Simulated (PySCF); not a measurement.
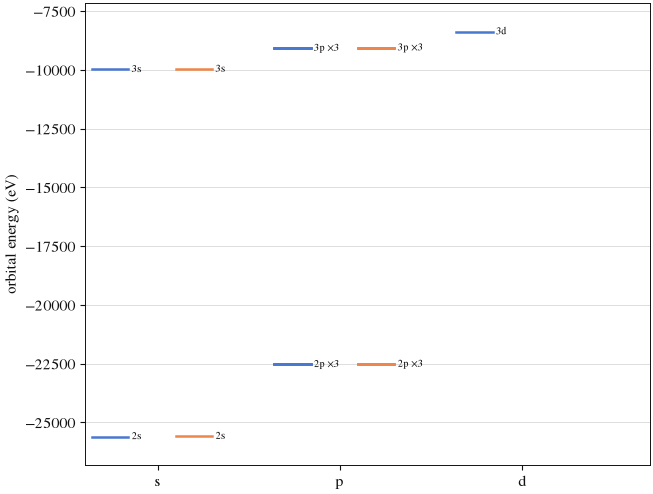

Fig. 1: Orbital energies of the mean field, from the top down to −25.60 keV, by angular momentum, α spin at the left of each column and β at the right; ×n counts the orbitals under one label. The highest filled orbital is 3d α at −8382 eV, the lowest empty one d α at −8212 eV.

**Atomic calculation, with input and output: Ac⁷⁰⁺**

Ac⁷⁰⁺, configuration 1s2 2s2 2p6 3s2 3p6 3d1, multiplicity 2. Computed at this level: unrestricted HF, even-tempered 17s13p7d4f3g, spin-free X2C-1e, Gaussian nucleus (PySCF).

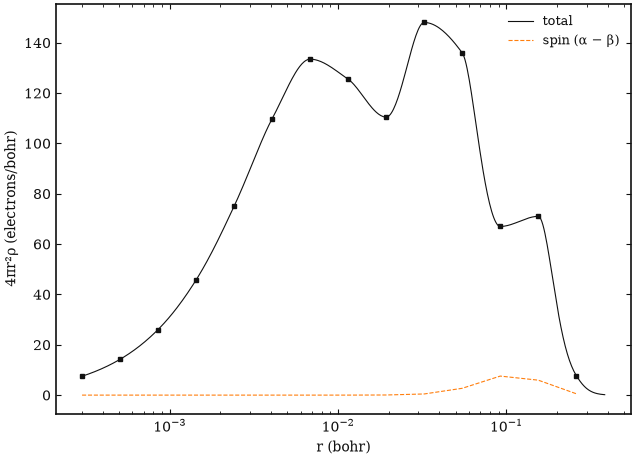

Fig. 2: Spherically averaged radial density 4πr²ρ of the mean field and its spin part; markers are the stored points, which are sparse, and the line is a monotone interpolation between them. The largest stored value is 148 electrons/bohr at r = 0.032 bohr. Root-mean-square radii of the shells: 1s 0.0161, 2p 0.0601, 2s 0.0644, 3d 0.142, 3s 0.157, 3p 0.159 bohr.

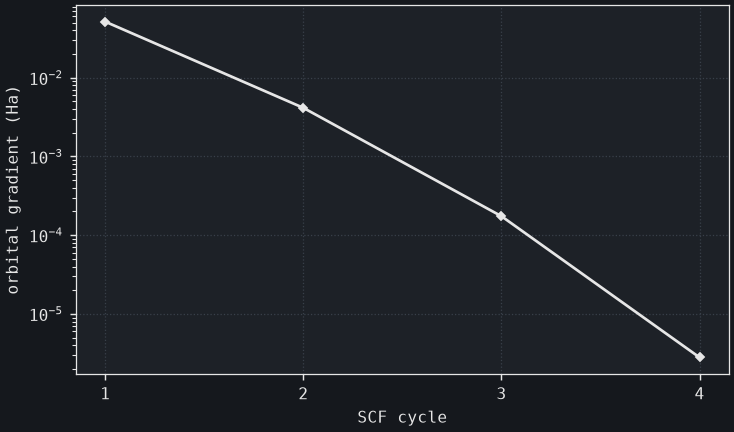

Fig. 3: Convergence: orbital gradient against the SCF cycle. The residual falls at every step. It goes from 0.051 to 2.8×10⁻⁶ in 4 steps.

Input and output of the run follow.

Input:
```python
from pyscf import gto, scf, dft, mp, cc
mol = gto.M(atom="Ac 0 0 0", charge=70, spin=1, symmetry="D2h",
            basis=gto.etbs([(0, 17, 22, 2.5), (1, 13, 29, 2.5), (2, 7, 29, 2.5), (3, 4, 100, 2.7), (4, 3, 150, 2.7)]),
            nucmod="G")
mf = scf.UHF(mol).sfx2c1e()
mf.irrep_nelec = {'Ag': (3, 3), 'B1g': (1, 0), 'B1u': (2, 2), 'B2u': (2, 2), 'B3u': (2, 2)}
mf.kernel()
```

The script is an equivalent of what the driver set up; the driver started from orbitals of its own, so the log can be shorter than this script's would be, and it computed the properties (radii, ⟨L²⟩, response) afterwards. It held the occupations shell by shell, which the script's counts by irreducible representation don't always enforce.

The program's output (extracts):
```
damping factor = 0
level_shift factor = 0
DIIS = <class 'pyscf.scf.diis.CDIIS'>
diis_start_cycle = 1
diis_space = 10
diis_damp = 0
SCF conv_tol = 1e-09
SCF conv_tol_grad = None
number electrons alpha = 10  beta = 9
cycle= 1 E= -20022.2945335988  delta_E= -0.00839  |g|= 0.0515  |ddm|= 0.0101
cycle= 2 E= -20022.2945569412  delta_E= -2.33e-05  |g|= 0.00414  |ddm|= 0.000783
cycle= 3 E= -20022.294557168  delta_E= -2.27e-07  |g|= 0.000174  |ddm|= 8.81e-05
cycle= 4 E= -20022.2945571685  delta_E= -4.18e-10  |g|= 2.8e-06  |ddm|= 3.97e-06
converged SCF energy = -20022.2945571685  <S^2> = 0.75006809  2S+1 = 2.0000681
```

Key numbers:

| quantity | value |
| --- | --- |
| outcome | converged |
| total energy | −20022.2946 hartree |
| ⟨S²⟩ | 0.750 |
| ⟨L²⟩ | 6.00 |
| static polarisability | 0.00142 bohr³ |
| C₆ of the like pair | 5.76×10⁻⁵ hartree bohr⁶ |
| SCF iterations | 4 |
| hardware | 1 CPU thread, shared host |
| CPU time | 63 s (integrals apart) |

Notes:

Radii and densities are those of the two-component orbitals, without the picture-change correction, so the innermost s shells come out slightly too small (about 1 % for 1s near Z = 40, more for heavier atoms).
